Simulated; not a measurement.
## Run report: LiSc₁₂, nudged elastic band (part 1 of 3)

- system: LiSc₁₂ (slab, 13 atoms in the cell)
- method: DFT LDA, scalar-relativistic, plane waves, PAW, no spin polarisation

The input holds or restrains some coordinates. It belongs to a series of runs on one base structure; here: band between the two ends. Figures and captions count atoms from 1; the log counts them from 0 in places.

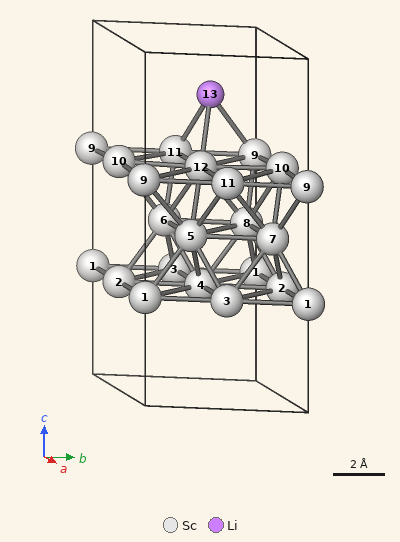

The starting structure (ball-and-stick view of the cell of the calculation, with the vacuum cut short, seen slightly off an axis; atoms are numbered from 1 in the order of the input). An atom can appear more than once, as a periodic image.

Results in brief:

| quantity | value |
| --- | --- |
| outcome | converged under the restraints of the input |
| highest image above the start | 0.014 eV |
| highest image above the end | 0.014 eV |
| electrons treated | 135 |
| hardware | 4 threads of Intel Xeon (Sapphire Rapids), 16 GiB of memory available, shared host |
| wall time | 7.9 min (CPU time 27 min) |
| peak memory | 2.2 GiB |

Input:
```yaml
crystal:
  lattice:
    - [6.62, 0.0, 0.0]
    - [3.31, 5.733088, 0.0]
    - [0.0, 0.0, 17.27614]
  atoms:
    - { symbol: Sc, position: [0.0, 0.0, 0.0578833] }
    - { symbol: Sc, position: [0.5, 0.0, 0.0578833] }
    - { symbol: Sc, position: [0.0, 0.5, 0.0578833] }
    - { symbol: Sc, position: [0.5, 0.5, 0.0578833] }
    - { symbol: Sc, position: [-0.16669349, 0.33338292, 0.19615351] }
    - { symbol: Sc, position: [0.33444873, 0.33124231, 0.19577576] }
    - { symbol: Sc, position: [-0.16877324, 0.8344143, 0.19574382] }
    - { symbol: Sc, position: [0.33444878, 0.8343625, 0.19577137] }
    - { symbol: Sc, position: [0.00465732, -0.00938623, 0.33402307] }
    - { symbol: Sc, position: [0.50021612, -2.361e-05, 0.33992202] }
    - { symbol: Sc, position: [0.00467959, 0.50482854, 0.33405652] }
    - { symbol: Sc, position: [0.49054775, 0.50476547, 0.33412301] }
    - { symbol: Li, position: [0.16571933, 0.66742129, 0.48309111] }
basis:
  ecutwfc: 420.0
kpoints:
  mp_grid: { grid: [3, 3, 1] }
hamiltonian:
  xc: lda
scf:
  occupations: { method: fermi_dirac, width: 0.1 }
  lower_state_search: "off"
neb:
  images: 5
  f_tol: 0.03
  initial_path: idpp
  max_iterations: 68
  constraints: [{ sites: [0, 1, 2, 3] }]
  final_atoms:
    - { symbol: Sc, position: [0.0, 0.0, 0.0578833] }
    - { symbol: Sc, position: [0.5, 0.0, 0.0578833] }
    - { symbol: Sc, position: [0.0, 0.5, 0.0578833] }
    - { symbol: Sc, position: [0.5, 0.5, 0.0578833] }
    - { symbol: Sc, position: [-0.16555127, 0.33124231, 0.19577576] }
    - { symbol: Sc, position: [0.33330651, 0.33338292, 0.19615351] }
    - { symbol: Sc, position: [-0.16555122, 0.8343625, 0.19577137] }
    - { symbol: Sc, position: [0.33122676, 0.8344143, 0.19574382] }
    - { symbol: Sc, position: [0.00021612, -2.361e-05, 0.33992202] }
    - { symbol: Sc, position: [0.50465732, -0.00938623, 0.33402307] }
    - { symbol: Sc, position: [-0.00945225, 0.50476547, 0.33412301] }
    - { symbol: Sc, position: [0.50467959, 0.50482854, 0.33405652] }
    - { symbol: Li, position: [0.66571933, 0.66742129, 0.48309111] }
  order_check: true
```

Command:
```bash
dft run input.yaml --threads 4 --pin off --max-ram 10240MiB --backend cpu --events-out ev --progress --plain --runs-dir out
```

The program's output:
```
Warning: neb: disabling space-group detection — the band's intermediate images generally break the endpoint symmetry, so no spatial operation reduces the k-mesh or symmetrises the density, except that a semilocal band can use its path's symmetry ahead of convergence; time reversal is kept, so that k and −k are solved as one point where they differ and the mesh holds both, and exact exchange and, on two spinor components, a DFT+U term hold to it where the run has them: on two components no moment then forms, and a state that bears one, which a typed moment (crystal.atoms[].spin; refused beside efield: under a hybrid functional) reaches, can lie lower, under hf by electronvolts; crystal.symmetry.detect: false (a key that needs symmetry detection or time reversal refuses this as the deck is read) with time_reversal: false beside it drops time reversal too
Engine: dft, x86_64-unknown-linux-gnu
Pseudopotentials: kind: paw
Pseudopotential: Sc, paw, valence charge 11, recommended cutoff 420 eV (normal), Sc.paw
Pseudopotential: Li, paw, valence charge 3, recommended cutoff 420 eV (normal), Li.paw
Functional definition: SPW92
  exchange = slater_x
  correlation = pw_c
parallel-image band execution: 2 concurrent image workers
NEB image 0
Crystal: 13 atoms, lattice volume = 655.682 Å³
Basis set: ecut = 420 eV, 12765 PW (Γ)
Bands: 81, of which v1, the nominal top of the filled ones, is band 68 counted from 1 (67 counted from 0)
Symmetry: 1 space group operations
k-points: 5 of 9 (time reversal used)
Non-local potential: Sc, projectors of the file, l = 0: 3, l = 1: 2, l = 2: 3, l = 3: 1
Non-local potential: Li, projectors of the file, l = 0: 3, l = 1: 2, l = 2: 1
PAW form: soft (Blöchl's): semilocal exchange-correlation on the pseudo side does not see the compensation charge
PAW frozen core: Sc, regenerated for the run's functional, and the local potential with it (the file was generated under x = pbe(κ = 0.804, μ = 0.2195149727645171), c = pbe(β = 0.06672455060314922))
PAW one-centre angular grid: Sc, 590 points (default); XC on 64 Gauss nodes
PAW one-centre angular grid: Li, 110 points (default); XC on 64 Gauss nodes
Initial density: superposition of atomic densities (neutral atoms: chi_scale 0, normalization atom), corrected by the library's trained network
Initial wavefunctions: pseudopotential atomic-orbital guess
Functional: x = slater, c = lda
SCF iter   1: F=—  HF=-25263.968262 eV  |F-HF|=—  |Δ(HF+E_count)|=         —  Δρ=9.95e-3  dr2=1.08e1  ethr=1.77e-3  ⟨swp⟩=11.0  Hψ=2063  notcnv=0
preconditioner: auto → LDOS  [metal: Δε(μ)=0.021 eV  Ē_g=1.783 eV  σ=0.100 eV  W_gap=0.05  n_scr=94 (ndim 8)  ℏωp=8.8 eV  f_vac=0.436  D(μ)=24.60/eV (n_scr^D=188)  β→1.0]
SCF iter   2: F=—  HF=-25263.732651 eV  |F-HF|=—  |Δ(HF+E_count)|=   2.36e-1  Δρ=3.60e-3  dr2=3.14e-1  ethr=1.77e-3  ⟨swp⟩=2.4  Hψ=499  notcnv=0
SCF iter   3: F=—  HF=-25263.719720 eV  |F-HF|=—  |Δ(HF+E_count)|=   1.29e-2  Δρ=9.93e-4  dr2=4.11e-2  ethr=2.33e-4  ⟨swp⟩=2.0  Hψ=524  notcnv=0
SCF iter   4: F=—  HF=-25263.718743 eV  |F-HF|=—  |Δ(HF+E_count)|=   9.77e-4  Δρ=2.43e-4  dr2=1.29e-3  ethr=3.04e-5  ⟨swp⟩=2.0  Hψ=443  notcnv=0
SCF iter   5: F=—  HF=-25263.718940 eV  |F-HF|=—  |Δ(HF+E_count)|=   1.96e-4  Δρ=9.10e-5  dr2=1.34e-4  ethr=9.58e-7  ⟨swp⟩=3.8  Hψ=880  notcnv=0
SCF iter   6: F=—  HF=-25263.718944 eV  |F-HF|=—  |Δ(HF+E_count)|=   4.30e-6  Δρ=2.66e-5  dr2=1.63e-5  ethr=9.94e-8  ⟨swp⟩=3.4  Hψ=609  notcnv=0
SCF iter   7: F=—  HF=-25263.718723 eV  |F-HF|=—  |Δ(HF+E_count)|=   2.21e-4  Δρ=1.34e-5  dr2=2.27e-6  ethr=1.21e-8  ⟨swp⟩=3.0  Hψ=756  notcnv=0
SCF iter   8: F=—  HF=-25263.718723 eV  |F-HF|=—  |Δ(HF+E_count)|=   9.92e-8  Δρ=5.10e-6  dr2=4.17e-7  ethr=1.68e-9  ⟨swp⟩=2.8  Hψ=721  notcnv=0
SCF iter   9: F=-25263.718723 eV  HF=-25263.718723 eV  |F-HF|=4.51e-8  |Δ(HF+E_count)|=   5.73e-8  Δρ=1.62e-6  dr2=8.05e-8  ethr=7.41e-11  ⟨swp⟩=6.0  Hψ=1348  notcnv=0
SCF 1 converged in 9 iterations: F = -25263.718723 eV  dr2 = 8.05e-8
  greatest PAW one-centre occupation: 1.000 electrons in one spin orbital (limit 2), on the Li atom at site 12 (counted from 0), in its partial waves of l = 0
NSCF: frozen V_eff on 5 k-points
NEB image 6
SCF iter   1: F=—  HF=-25263.968321 eV  |F-HF|=—  |Δ(HF+E_count)|=         —  Δρ=9.95e-3  dr2=1.08e1  ethr=1.77e-3  ⟨swp⟩=11.0  Hψ=2054  notcnv=0
SCF iter   2: F=—  HF=-25263.731895 eV  |F-HF|=—  |Δ(HF+E_count)|=   2.36e-1  Δρ=3.59e-3  dr2=3.03e-1  ethr=1.77e-3  ⟨swp⟩=2.4  Hψ=499  notcnv=0
SCF iter   3: F=—  HF=-25263.719639 eV  |F-HF|=—  |Δ(HF+E_count)|=   1.23e-2  Δρ=9.84e-4  dr2=3.97e-2  ethr=2.24e-4  ⟨swp⟩=2.0  Hψ=526  notcnv=0
SCF iter   4: F=—  HF=-25263.718734 eV  |F-HF|=—  |Δ(HF+E_count)|=   9.05e-4  Δρ=2.42e-4  dr2=1.22e-3  ethr=2.94e-5  ⟨swp⟩=2.0  Hψ=440  notcnv=0
SCF iter   5: F=—  HF=-25263.718935 eV  |F-HF|=—  |Δ(HF+E_count)|=   2.01e-4  Δρ=9.29e-5  dr2=1.31e-4  ethr=9.06e-7  ⟨swp⟩=4.0  Hψ=959  notcnv=0
SCF iter   6: F=—  HF=-25263.718937 eV  |F-HF|=—  |Δ(HF+E_count)|=   2.25e-6  Δρ=2.72e-5  dr2=1.63e-5  ethr=9.73e-8  ⟨swp⟩=2.0  Hψ=638  notcnv=0
SCF iter   7: F=—  HF=-25263.718723 eV  |F-HF|=—  |Δ(HF+E_count)|=   2.14e-4  Δρ=1.33e-5  dr2=2.24e-6  ethr=1.21e-8  ⟨swp⟩=3.0  Hψ=754  notcnv=0
SCF iter   8: F=—  HF=-25263.718723 eV  |F-HF|=—  |Δ(HF+E_count)|=   7.96e-8  Δρ=5.04e-6  dr2=4.13e-7  ethr=1.66e-9  ⟨swp⟩=2.8  Hψ=731  notcnv=0
SCF iter   9: F=-25263.718723 eV  HF=-25263.718723 eV  |F-HF|=4.93e-8  |Δ(HF+E_count)|=   5.70e-8  Δρ=1.69e-6  dr2=8.41e-8  ethr=7.41e-11  ⟨swp⟩=6.0  Hψ=1349  notcnv=0
SCF 2 converged in 9 iterations: F = -25263.718723 eV  dr2 = 8.41e-8
NSCF: frozen V_eff on 5 k-points
NEB end point (image 0): max|allowed force component| = 2.683e-3 eV/Å (the criterion of neb.relax_end_points is 1.000e-2)
NEB end point (image 6): max|allowed force component| = 2.683e-3 eV/Å (the criterion of neb.relax_end_points is 1.000e-2)
NEB image 1
SCF iter   1: F=—  HF=-25264.034324 eV  |F-HF|=—  |Δ(HF+E_count)|=         —  Δρ=1.25e-2  dr2=1.95e1  ethr=1.77e-3  ⟨swp⟩=10.8  Hψ=1953  notcnv=0
preconditioner: auto → LDOS  [metal: Δε(μ)=0.038 eV  Ē_g=1.786 eV  σ=0.100 eV  W_gap=0.09  n_scr=94 (ndim 8)  ℏωp=8.8 eV  f_vac=0.434  D(μ)=25.92/eV (n_scr^D=212)  β→1.0]
SCF iter   2: F=—  HF=-25263.675314 eV  |F-HF|=—  |Δ(HF+E_count)|=   3.59e-1  Δρ=4.15e-3  dr2=3.24e-1  ethr=1.77e-3  ⟨swp⟩=3.2  Hψ=656  notcnv=0
SCF iter   3: F=—  HF=-25263.654820 eV  |F-HF|=—  |Δ(HF+E_count)|=   2.05e-2  Δρ=1.43e-3  dr2=8.26e-2  ethr=2.40e-4  ⟨swp⟩=2.0  Hψ=536  notcnv=0
SCF iter   4: F=—  HF=-25263.651335 eV  |F-HF|=—  |Δ(HF+E_count)|=   3.48e-3  Δρ=3.52e-4  dr2=4.41e-3  ethr=6.12e-5  ⟨swp⟩=2.0  Hψ=413  notcnv=0
SCF iter   5: F=—  HF=-25263.651567 eV  |F-HF|=—  |Δ(HF+E_count)|=   2.32e-4  Δρ=1.04e-4  dr2=1.88e-4  ethr=3.27e-6  ⟨swp⟩=3.6  Hψ=493  notcnv=0
SCF iter   6: F=—  HF=-25263.651596 eV  |F-HF|=—  |Δ(HF+E_count)|=   2.91e-5  Δρ=2.87e-5  dr2=2.57e-5  ethr=1.39e-7  ⟨swp⟩=3.4  Hψ=670  notcnv=0
[...]
NEB image 2
preconditioner: auto → LDOS  [metal: Δε(μ)=0.063 eV  Ē_g=1.783 eV  σ=0.100 eV  W_gap=0.15  n_scr=94 (ndim 8)  ℏωp=8.8 eV  f_vac=0.432  D(μ)=26.64/eV (n_scr^D=212)  β→1.0]
NEB image 3
preconditioner: auto → LDOS  [metal: Δε(μ)=0.069 eV  Ē_g=1.783 eV  σ=0.100 eV  W_gap=0.17  n_scr=94 (ndim 8)  ℏωp=8.8 eV  f_vac=0.432  D(μ)=26.72/eV (n_scr^D=212)  β→1.0]
NEB image 4
preconditioner: auto → LDOS  [metal: Δε(μ)=0.063 eV  Ē_g=1.783 eV  σ=0.100 eV  W_gap=0.15  n_scr=94 (ndim 8)  ℏωp=8.8 eV  f_vac=0.432  D(μ)=26.63/eV (n_scr^D=212)  β→1.0]
NEB image 5
preconditioner: auto → LDOS  [metal: Δε(μ)=0.038 eV  Ē_g=1.786 eV  σ=0.100 eV  W_gap=0.09  n_scr=94 (ndim 8)  ℏωp=8.8 eV  f_vac=0.434  D(μ)=25.91/eV (n_scr^D=212)  β→1.0]
NEB iter   1: max|band force component| = 4.347e-1 eV/Å  barrier→ = 0.1858 eV  barrier← = 0.1858 eV  CI = image 3  Δτ_max = 0.2000 Å  (68 SCF iters)
NEB image 1
Initial density: handed on by an earlier stage of this run
Initial wavefunctions: those handed on with the density
eigensolver tolerance schedule calibrated: the retry pair's looser diagonalisation under-reported the residual by θ = 0.20 (0.21/decade); ethr = c·dr2/N_el runs at the constant in force after the calibration composes with the one it found (an armed cap, an earlier calibration), c = 2.4e-2
preconditioner: auto → LDOS  [metal: Δε(μ)=0.075 eV  Ē_g=1.753 eV  σ=0.100 eV  W_gap=0.18  n_scr=94 (ndim 8)  ℏωp=8.8 eV  f_vac=0.430  D(μ)=25.59/eV (n_scr^D=212)  β→1.0]
NEB image 2
eigensolver tolerance schedule calibrated: the retry pair's looser diagonalisation under-reported the residual by θ = 0.26 (0.39/decade); ethr = c·dr2/N_el runs at the constant in force after the calibration composes with the one it found (an armed cap, an earlier calibration), c = 6.5e-3
preconditioner: auto → LDOS  [metal: Δε(μ)=0.059 eV  Ē_g=1.746 eV  σ=0.100 eV  W_gap=0.14  n_scr=94 (ndim 8)  ℏωp=8.8 eV  f_vac=0.427  D(μ)=26.32/eV (n_scr^D=212)  β→1.0]
NEB image 3
eigensolver tolerance schedule calibrated: the retry pair's looser diagonalisation under-reported the residual by θ = 0.25 (0.28/decade); ethr = c·dr2/N_el runs at the constant in force after the calibration composes with the one it found (an armed cap, an earlier calibration), c = 1.3e-2
preconditioner: auto → LDOS  [metal: Δε(μ)=0.063 eV  Ē_g=1.752 eV  σ=0.100 eV  W_gap=0.15  n_scr=94 (ndim 8)  ℏωp=8.8 eV  f_vac=0.427  D(μ)=25.77/eV (n_scr^D=212)  β→1.0]
NEB image 4
eigensolver tolerance schedule calibrated: the retry pair's looser diagonalisation under-reported the residual by θ = 0.26 (0.39/decade); ethr = c·dr2/N_el runs at the constant in force after the calibration composes with the one it found (an armed cap, an earlier calibration), c = 6.5e-3
NEB image 5
eigensolver tolerance schedule calibrated: the retry pair's looser diagonalisation under-reported the residual by θ = 0.20 (0.21/decade); ethr = c·dr2/N_el runs at the constant in force after the calibration composes with the one it found (an armed cap, an earlier calibration), c = 2.4e-2
preconditioner: auto → LDOS  [metal: Δε(μ)=0.074 eV  Ē_g=1.753 eV  σ=0.100 eV  W_gap=0.18  n_scr=94 (ndim 8)  ℏωp=8.8 eV  f_vac=0.430  D(μ)=25.59/eV (n_scr^D=212)  β→1.0]
NEB iter   2: max|band force component| = 2.843e-1 eV/Å  barrier→ = 0.0878 eV  barrier← = 0.0878 eV  CI = image 3  Δτ_max = 0.2000 Å  (43 SCF iters)
[... from here on the SCF iterations and repeated set-up lines of each step are left out, up to the last step ...]
NEB image 1
NEB image 2
NEB image 3
NEB image 4
NEB image 5
NEB iter   3: max|band force component| = 1.493e-1 eV/Å  barrier→ = 0.0410 eV  barrier← = 0.0410 eV  CI = image 3  Δτ_max = 0.2000 Å  (38 SCF iters)
NEB image 1
NEB image 2
NEB image 3
NEB image 4
NEB image 5
NEB iter   4: max|band force component| = 7.594e-2 eV/Å  barrier→ = 0.0174 eV  barrier← = 0.0174 eV  CI = image 4  Δτ_max = 0.2000 Å  (38 SCF iters)
NEB image 1
NEB image 2
NEB image 3
NEB image 4
NEB image 5
NEB iter   5: max|band force component| = 5.081e-2 eV/Å  barrier→ = 0.0149 eV  barrier← = 0.0149 eV  CI = image 4  Δτ_max = 0.2000 Å  (38 SCF iters)
NEB image 1
NEB image 2
NEB image 3
NEB image 4
NEB image 5
NEB iter   6: max|band force component| = 4.869e-2 eV/Å  barrier→ = 0.0139 eV  barrier← = 0.0139 eV  CI = image 4  Δτ_max = 0.0430 Å  (35 SCF iters)
NEB image 1
preconditioner: auto → LDOS  [metal: Δε(μ)=0.079 eV  Ē_g=1.763 eV  σ=0.100 eV  W_gap=0.19  n_scr=94 (ndim 8)  ℏωp=8.8 eV  f_vac=0.433  D(μ)=24.89/eV (n_scr^D=188)  β→1.0]
NEB image 2
preconditioner: auto → LDOS  [metal: Δε(μ)=0.068 eV  Ē_g=1.763 eV  σ=0.100 eV  W_gap=0.16  n_scr=94 (ndim 8)  ℏωp=8.8 eV  f_vac=0.434  D(μ)=24.86/eV (n_scr^D=188)  β→1.0]
NEB image 3
preconditioner: auto → LDOS  [metal: Δε(μ)=0.066 eV  Ē_g=1.763 eV  σ=0.100 eV  W_gap=0.16  n_scr=94 (ndim 8)  ℏωp=8.8 eV  f_vac=0.434  D(μ)=24.88/eV (n_scr^D=188)  β→1.0]
NEB image 4
preconditioner: auto → LDOS  [metal: Δε(μ)=0.075 eV  Ē_g=1.762 eV  σ=0.100 eV  W_gap=0.18  n_scr=94 (ndim 8)  ℏωp=8.8 eV  f_vac=0.433  D(μ)=24.94/eV (n_scr^D=188)  β→1.0]
NEB image 5
preconditioner: auto → LDOS  [metal: Δε(μ)=0.084 eV  Ē_g=1.763 eV  σ=0.100 eV  W_gap=0.20  n_scr=94 (ndim 8)  ℏωp=8.8 eV  f_vac=0.433  D(μ)=24.79/eV (n_scr^D=188)  β→1.0]
NEB image 1
NSCF: frozen V_eff on 5 k-points
NEB image 2
NSCF: frozen V_eff on 5 k-points
NEB image 3
NSCF: frozen V_eff on 5 k-points
NEB image 5
NSCF: frozen V_eff on 5 k-points
NEB image 4
NSCF: frozen V_eff on 5 k-points
the band table was solved once a step of the walk had ended and its energy, with any forces and stress, was formed, with the checks that follow a solve (1864 applications of the Hamiltonian). They found nothing against the state; the energy, forces and stress were not computed again (output.eigenvalues in the input reference)
```
